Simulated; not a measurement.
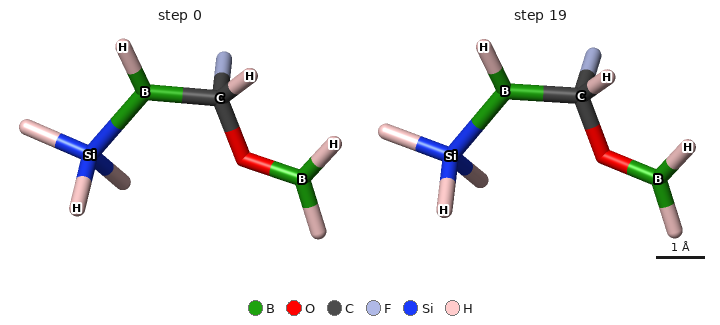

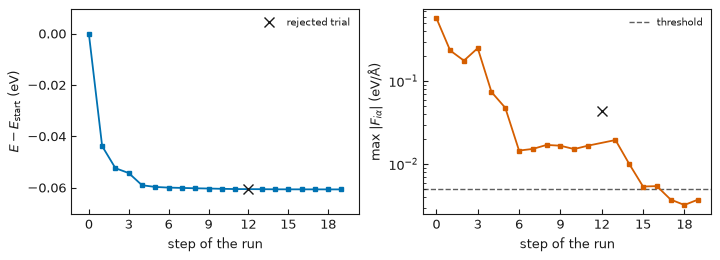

First and last geometry of a relaxation of CH$_{7}$B$_{2}$FOSi, with the history of the run. Style: stick. Shown at a tilt.

The start comes from PBE-D4/def2-SVP.

The calculation used RKS PBE0-D4/def2-TZVP. Settings: force threshold 0.005 eV/Å; at most 150 steps.

> Did the run converge, and what did it change?

It converged. After 18 accepted moves (19 points after the start) the energy has fallen by 0.061 eV. Largest force component: 0.58 eV/Å at the start, 0.0037 eV/Å at the end. The line search rejected the trial step at point 12 of the run, counted from 0. The largest move after the best rigid fit is that of the F atom, 0.21 Å. By element the largest moves are F 0.21 Å, H 0.17 Å, O 0.10 Å, C 0.09 Å, B 0.07 Å, Si 0.04 Å. Among the contacts that change: C–F 1.425 → 1.395 Å, B–H 1.215 → 1.195 Å, H–Si 1.514 → 1.494 Å, C–H 1.113 → 1.096 Å. Among the angles between lasting bonds that change: F–C–B 92.1° → 100.4°, B–C–H 120.6° → 117.3°, O–C–B 116.0° → 114.0°.

```
step  E − E(0), eV  largest force component, eV/Å      note
   0        0.0000                         0.5757          
   1       -0.0438                         0.2344          
   2       -0.0524                         0.1768          
   3       -0.0543                         0.2502          
   4       -0.0590                         0.0740          
   5       -0.0597                         0.0478          
   6       -0.0600                         0.0146          
   7       -0.0601                         0.0153          
   8       -0.0602                         0.0171          
   9       -0.0603                         0.0167          
  10       -0.0604                         0.0152          
  11       -0.0605                         0.0167          
  12       -0.0605                         0.0435  rejected
  13       -0.0606                         0.0195          
  14       -0.0606                         0.0100          
  15       -0.0606                         0.0054          
  16       -0.0606                         0.0054          
  17       -0.0607                         0.0038          
  18       -0.0607                         0.0032          
  19       -0.0607                         0.0037
```

The PBE0-D4/def2-TZVP relaxation behind this (13 atoms in its input) took 98 s of wall time on 4 threads of Arm Neoverse V1. Command: `dft run in.yaml --threads 4 --pin off --events-out ev --progress --plain --max-ram 10444MiB`. The host was shared with other jobs. The program was a development build.
